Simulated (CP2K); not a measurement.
# GaF (SMILES [F][Ga]): a chain of runs, part 3 of 3

CP2K 2026.2. The steps go on from the part before.

### 4 The excited states at revPBE/cc-pVDZ (dipole form LENGTH) (run 6)

mol.inp reads:

```
&FORCE_EVAL
  METHOD QS
  &DFT
    BASIS_SET_FILE_NAME ./cc_pvdz.basis
    POTENTIAL_FILE_NAME POTENTIAL
    CHARGE 0
    MULTIPLICITY 1
    # Quickstep
    &QS
      METHOD GAPW
      EPS_DEFAULT 1.0E-14
    &END QS
    &MGRID
      CUTOFF 280
      REL_CUTOFF 50
      NGRIDS 4
    &END MGRID
    &POISSON
      PERIODIC NONE
      POISSON_SOLVER WAVELET
    &END POISSON
    # self-consistent field
    &SCF
      SCF_GUESS ATOMIC
      EPS_SCF 1.0E-06
      MAX_SCF 50
      &OT ON
        MINIMIZER DIIS
        PRECONDITIONER FULL_ALL
      &END OT
      &OUTER_SCF
        EPS_SCF 1.0E-06
        MAX_SCF 10
      &END OUTER_SCF
    &END SCF
    # exchange and correlation
    &XC
      &XC_FUNCTIONAL
        &GGA_X_PBE_R
        &END GGA_X_PBE_R
        &GGA_C_PBE
        &END GGA_C_PBE
      &END XC_FUNCTIONAL
    &END XC
    &PRINT
      &MOMENTS
        PERIODIC F
        REFERENCE COM
        MAX_MOMENT 1
      &END MOMENTS
      &MO_CUBES
        NLUMO 3
        NHOMO -1
        WRITE_CUBE F
      &END MO_CUBES
      &HIRSHFELD OFF
      &END HIRSHFELD
    &END PRINT
  &END DFT
  &SUBSYS
    &CELL
      ABC [angstrom] 8.8 8.8 8.8
      PERIODIC NONE
    &END CELL
    &COORD
      UNIT bohr
      F      0.0000000     0.0000000     0.0119053
      Ga     0.0000000     0.0000000     3.3879955
    &END COORD
    &TOPOLOGY
      &CENTER_COORDINATES
      &END CENTER_COORDINATES
    &END TOPOLOGY
    &KIND F
      BASIS_SET cc-pVDZ
      POTENTIAL ALL
    &END KIND
    &KIND Ga
      BASIS_SET cc-pVDZ
      POTENTIAL ALL
    &END KIND
  &END SUBSYS
  &PROPERTIES
    # excited states
    &TDDFPT
      NSTATES 4
      MAX_ITER 50
      CONVERGENCE [eV] 1.0E-04
      &DIPOLE_MOMENTS
        DIPOLE_FORM LENGTH
      &END DIPOLE_MOMENTS
    &END TDDFPT
  &END PROPERTIES
&END FORCE_EVAL
&GLOBAL
  PROJECT_NAME mol
  RUN_TYPE ENERGY
  PRINT_LEVEL MEDIUM
&END GLOBAL
```

On the command line:

```bash
$ OMP_NUM_THREADS=2 cp2k.psmp -i mol.inp > mol.out 2>&1
```

Output:

```text
CP2K| version string:                                       CP2K version 2026.2
 CP2K| Input file name                                                   mol.inp

 GLOBAL| Basis set file name                                     ./cc_pvdz.basis
 GLOBAL| Potential file name                                           POTENTIAL
 GLOBAL| Coordinate file name                                      __STD_INPUT__
 GLOBAL| Method name                                                        CP2K
 GLOBAL| Project name                                                        mol
 GLOBAL| Run type                                                         ENERGY
 GLOBAL| FFT library                                                       FFTW3
 GLOBAL| Diagonalization library                                       ScaLAPACK
 GLOBAL| Global print level                                               MEDIUM
 GLOBAL| Total number of message passing processes                             1
 GLOBAL| Number of threads for this process                                    2
 GLOBAL| CPU model name                                                  UNKNOWN

 CELL| Volume [angstrom^3]:                                           681.472000
 CELL| Vector a [angstrom]:       8.800     0.000     0.000   |a| =     8.800000
 CELL| Vector b [angstrom]:       0.000     8.800     0.000   |b| =     8.800000
 CELL| Vector c [angstrom]:       0.000     0.000     8.800   |c| =     8.800000
 CELL| Angle (b,c), alpha [degree]:                                    90.000000
 CELL| Angle (a,c), beta  [degree]:                                    90.000000
 CELL| Angle (a,b), gamma [degree]:                                    90.000000
 CELL| Numerically orthorhombic:                                             YES
 CELL| Periodicity                                                          NONE

 GENERATE|  Preliminary Number of Bonds generated:                             0
 GENERATE|  Achieved consistency in connectivity generation.

 DFT| Spin restricted Kohn-Sham (RKS) calculation                            RKS
 DFT| Multiplicity                                                             1
 DFT| Number of spin states                                                    1
 DFT| Charge                                                                   0
 DFT| Self-interaction correction (SIC)                                       NO
 DFT| Cutoffs: density                                              1.000000E-10
 DFT|          gradient                                             1.000000E-10
 DFT|          tau                                                  1.000000E-10
 DFT|          cutoff_smoothing_range                               0.000000E+00
 DFT| XC density smoothing                                                  NONE
 DFT| XC derivatives                                                          PW

 FUNCTIONAL| GGA_X_PBE_R:
 FUNCTIONAL| {scale=1.000, spin-unpolarized}
 FUNCTIONAL| GGA_C_PBE:
 FUNCTIONAL| {scale=1.000, spin-unpolarized}

 QS| Method:                                                                GAPW
 QS| Density plane wave grid type                        NON-SPHERICAL FULLSPACE
 QS| Number of grid levels:                                                    4
 QS| Density cutoff [a.u.]:                                                140.0
 QS| Multi grid cutoff [a.u.]: 1) grid level                               140.0
 QS|                           2) grid level                                46.7
 QS|                           3) grid level                                15.6
 QS|                           4) grid level                                 5.2
 QS| Grid level progression factor:                                          3.0
 QS| Relative density cutoff [a.u.]:                                        25.0
 QS| Interaction thresholds: eps_pgf_orb:                                1.0E-07
 QS|                         eps_filter_matrix:                          0.0E+00
 QS|                         eps_core_charge:                            1.0E-16
 QS|                         eps_rho_gspace:                             1.0E-14
 QS|                         eps_rho_rspace:                             1.0E-14
 QS|                         eps_gvg_rspace:                             1.0E-07
 QS|                         eps_ppl:                                    1.0E-02
 QS|                         eps_ppnl:                                   1.0E-09
 QS| GAPW|      One center basis from orbital basis primitives
 QS| GAPW|                   eps_fit:                                    1.0E-04
 QS| GAPW|                   eps_iso:                                    1.0E-12
 QS| GAPW|                   eps_svd:                                    1.0E-08
 QS| GAPW|                   eps_cpc:                                    1.0E-14
 QS| GAPW|   atom-r-grid: quadrature:                                     GC_LOG
 QS| GAPW|      atom-s-grid:  max l :                                          4
 QS| GAPW|      max_l_rho0 :                                                   2

 ATOMIC KIND INFORMATION

  1. Atomic kind: F                                     Number of atoms:       1

     Orbital Basis Set                                                   cc-pVDZ

       Number of orbital shell sets:                                           3
[... 148 lines left out ...]
  Step     Update method      Time    Convergence         Total energy    Change
[... 18 lines left out ...]
  Core Hamiltonian energy:                                  -1491.65295406907853
  Hartree energy:                                              72.60548558597203
  Exchange-correlation energy:                                -16.46842561483840
[... 4 lines left out ...]
  Total energy:                                             -2024.54931497084704
[... 1 line left out ...]
  outer SCF iter =    1 RMS gradient =   0.21E-04 energy =      -2024.5493149708
[... 12 lines left out ...]
  Step     Update method      Time    Convergence         Total energy    Change
[... 8 lines left out ...]
  *** SCF run converged in     6 steps ***
[... 10 lines left out ...]
  Core Hamiltonian energy:                                  -1491.65319903439104
  Hartree energy:                                              72.60638140238774
  Exchange-correlation energy:                                -16.46827800410933
[... 4 lines left out ...]
  Total energy:                                             -2024.54931723569575
[... 1 line left out ...]
  outer SCF iter =    2 RMS gradient =   0.12E-06 energy =      -2024.5493172357
  outer SCF loop converged in   2 iterations or   56 steps
[... 15 lines left out ...]
  Dipoles are based on the traditional operator.
  Dipole moment [Debye]
[... 14 lines left out ...]
 OT| Eigensolver reached convergence in 247 iterations
[... 21 lines left out ...]
 TDDFPT| Davidson iteration convergence                                0.367E-05
[... 22 lines left out ...]
          Step            Time         Convergence           Conv. states
[... 2 lines left out ...]
    State    Exc. energy (eV)      Convergence (eV)
[... 7 lines left out ...]
    State    Exc. energy (eV)      Convergence (eV)
[... 5 lines left out ...]
             2             1.3          6.6790E-02                      0

    State    Exc. energy (eV)      Convergence (eV)
        1       5.5682779            -2.5979E-03
        2       5.5682779            -2.5979E-03
        3       6.2620779            -9.6971E-04
        4       6.3729897            -8.9652E-04

             3             1.3          9.5473E-05                      0

    State    Exc. energy (eV)      Convergence (eV)
        1       5.5682670            -1.0907E-05
        2       5.5682670            -1.0907E-05
        3       6.2620778            -6.5392E-08
        4       6.3729894            -3.0489E-07

             4             1.3          4.0083E-07                      4

 -------------------------------------------------------------------------------
 -  TDDFPT run converged in 4 iteration(s)
 -------------------------------------------------------------------------------

 R-TDDFPT states of multiplicity 1
 Transition dipoles calculated using length formulation

         State    Excitation        Transition dipole (a.u.)        Oscillator
         number   energy (eV)       x           y           z     strength (a.u.)
         ------------------------------------------------------------------------
 TDDFPT|      1       5.56827   1.3029E+00  2.3845E-01  1.4895E-06   2.39330E-01
 TDDFPT|      2       5.56827   2.3845E-01 -1.3029E+00  1.8401E-07   2.39330E-01
 TDDFPT|      3       6.26208   1.4408E-07 -1.2014E-08 -1.9938E-05   6.09903E-11
 TDDFPT|      4       6.37299   5.8197E-06 -5.6562E-06 -2.6031E-05   1.16087E-10

 TDDFPT : CheckSum E =   0.43767167E+00

 TDDFPT : CheckSum F =   0.33846429E+00

 -------------------------------------------------------------------------------
 -                            Excitation analysis                              -
 -------------------------------------------------------------------------------
        State             Occupied              Virtual             Excitation
        number             orbital              orbital             amplitude
 -------------------------------------------------------------------------------
             1   5.56827 eV
                                20                   21               0.824924
                                20                   22              -0.503330
                                17                   21              -0.194791
                                17                   22               0.118852
                                20                   26              -0.058508
                                20                   25               0.052523
             2   5.56827 eV
                                20                   22               0.824924
                                20                   21               0.503330
                                17                   22              -0.194791
                                17                   21              -0.118852
                                20                   25              -0.058508
                                20                   26              -0.052523
             3   6.26208 eV
                                18                   21              -0.586963
                                19                   22              -0.586921
                                19                   21               0.394373
                                18                   22              -0.394294
             4   6.37299 eV
                                19                   22              -0.592081
                                18                   21               0.592067
                                18                   22               0.386552
                                19                   21               0.386518
 -------------------------------------------------------------------------------

 -------------------------------------------------------------------------------
 -                            Natural Orbital analysis                         -
 -------------------------------------------------------------------------------
   STATE NR.      1             5.56827 eV
     Particle-Hole state: 1   Spin:1     Eigenvalue: 0.99182   Sum Eigv: 0.99182
   STATE NR.      2             5.56827 eV
     Particle-Hole state: 1   Spin:1     Eigenvalue: 0.99182   Sum Eigv: 0.99182
   STATE NR.      3             6.26208 eV
     Particle-Hole state: 1   Spin:1     Eigenvalue: 0.50006   Sum Eigv: 0.50006
     Particle-Hole state: 2   Spin:1     Eigenvalue: 0.49994   Sum Eigv: 1.00000
   STATE NR.      4             6.37299 eV
     Particle-Hole state: 1   Spin:1     Eigenvalue: 0.50001   Sum Eigv: 0.50001
     Particle-Hole state: 2   Spin:1     Eigenvalue: 0.49996   Sum Eigv: 0.99997
 -------------------------------------------------------------------------------

 ENERGY| Total FORCE_EVAL ( QS ) energy [hartree]          -2024.549317235695753

 MEMORY| Estimated peak process memory [MiB]                                 555

 -------------------------------------------------------------------------------
 ----                             MULTIGRID INFO                            ----
 -------------------------------------------------------------------------------
 count for grid        1:          99621          cutoff [a.u.]          140.00
 count for grid        2:           3674          cutoff [a.u.]           46.67
 count for grid        3:           2143          cutoff [a.u.]           15.56
 count for grid        4:            392          cutoff [a.u.]            5.19
 total gridlevel count  :         105830

 -------------------------------------------------------------------------------
 -                                                                             -
 -                                T I M I N G                                  -
 -                                                                             -
 -------------------------------------------------------------------------------
 SUBROUTINE                       CALLS  ASD         SELF TIME        TOTAL TIME
                                MAXIMUM       AVERAGE  MAXIMUM  AVERAGE  MAXIMUM
 CP2K                                 1  1.0    0.031    0.031   30.166   30.166
 qs_energies                          1  2.0    0.000    0.000   29.933   29.933
 scf_env_do_scf                       1  3.0    0.000    0.000   23.384   23.384
 scf_env_do_scf_inner_loop           56  4.0    0.004    0.004   22.357   22.357
 qs_ks_update_qs_env                 58  5.0    0.000    0.000   20.886   20.886
 rebuild_ks_matrix                   56  6.0    0.000    0.000   20.883   20.883
 qs_ks_build_kohn_sham_matrix        56  7.0    0.008    0.008   20.883   20.883
 fft_wrap_pw1pw2                   1455 10.4    0.026    0.026   12.027   12.027
 fft_wrap_pw1pw2_140               1017 11.7    0.134    0.134   11.693   11.693
 qs_vxc_create                       56  8.0    0.001    0.001   10.196   10.196
 xc_vxc_pw_create                    56  9.0    0.165    0.165   10.195   10.195
 fft3d_s                           1456 12.4    8.031    8.031    8.036    8.036
 pw_poisson_solve                    72  8.4    0.320    0.320    7.471    7.471
 xc_rho_set_and_dset_create          57 10.0    0.108    0.108    7.136    7.136
 qs_energies_properties               1  3.0    0.000    0.000    5.488    5.488
 -------------------------------------------------------------------------------

 -------------------------------------------------------------------------------
```

Wall time 31 s (2 threads of Arm Neoverse V1, shared host); peak memory 0.54 GiB.

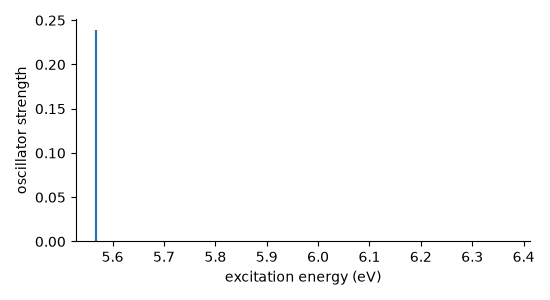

Vertical excitations as sticks.

The roots found:

```tsv
excited state	energy (eV)	strength
1	5.568	0.2393
2	5.568	0.2393
3	6.262	0.0000
4	6.373	0.0000
```

### 5 Outcome

This closing draws on all 3 parts.

```
                                       quantity           value
            run 4, revPBE/cc-pVDZ: total energy  -2024.54932 Eh
           run 4, revPBE/cc-pVDZ: dipole moment          1.75 D
             run 4, revPBE/cc-pVDZ: HOMO energy        -6.50 eV
             run 4, revPBE/cc-pVDZ: LUMO energy        -1.92 eV
           run 4, revPBE/cc-pVDZ: HOMO–LUMO gap         4.59 eV
run 4, revPBE/cc-pVDZ: lowest excitation energy         5.57 eV
```

What this shows: The brightest of the 4 transitions from the ground state lies at 5.57 eV (223 nm, f = 0.479, degenerate roots summed).
